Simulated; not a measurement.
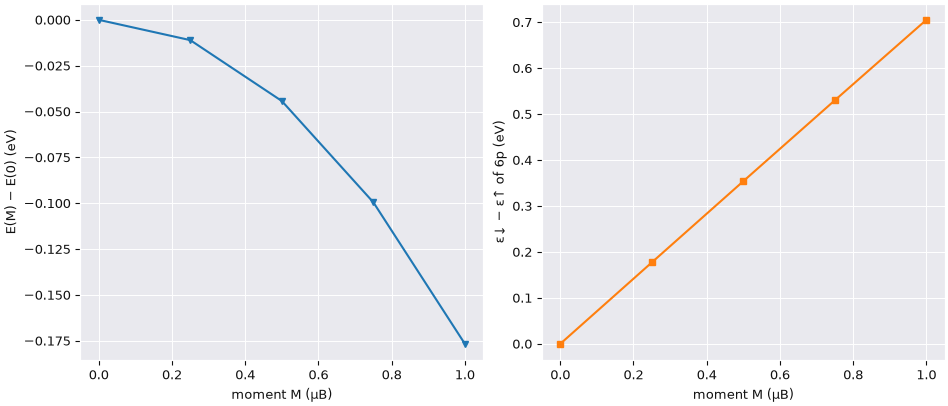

For Ra³⁺ in [Xe] 4f14 5d10 6s2 6p5, the spin moment of the 6p shell is fixed at a series of values. The calculation used the in-house radial solver at this level: scalar-relativistic Kohn-Sham, BLYP, spin-polarised, spherical densities, point nucleus. The plot shows the energy and the exchange splitting.

Q: Describe both curves.

A: The energy falls with the moment, to −0.177 eV at M = 1 μB, the largest moment run; with one electron or hole in the shell the exact energy would hardly depend on M, so most of the fall is the functional's fractional-spin error. A fit E = −I M²/4 gives an exchange integral I of about 0.71 eV, and the exchange splitting grows nearly in proportion to M, to 0.705 eV (0.71 eV per μB).

Run times: 5 timed runs behind this took 0.32 s of wall time each, on one thread (processor not recorded).
